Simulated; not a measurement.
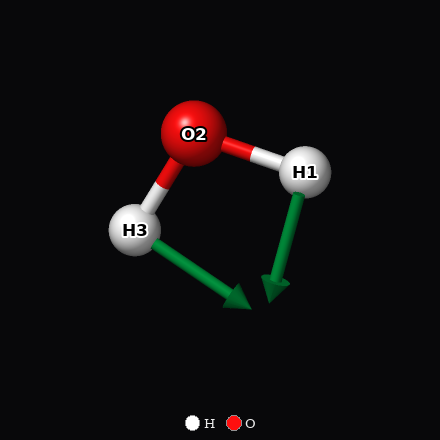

The arrows show one normal mode. Harmonic vibrations computed with RKS PBE0-D4/def2-TZVP at a stationary point of the same level.

What kind of motion is it?

Mostly H–O–H bending.

Estimate its harmonic wavenumber.

1623 cm⁻¹; it is mode 1 of 3 counted from the lowest.

Run time: the PBE0-D4/def2-TZVP vibrational analysis behind this (3 atoms in its input) took 0.55 s of wall time on 4 threads of Arm Neoverse V2. The host was shared, and the program was a development build.
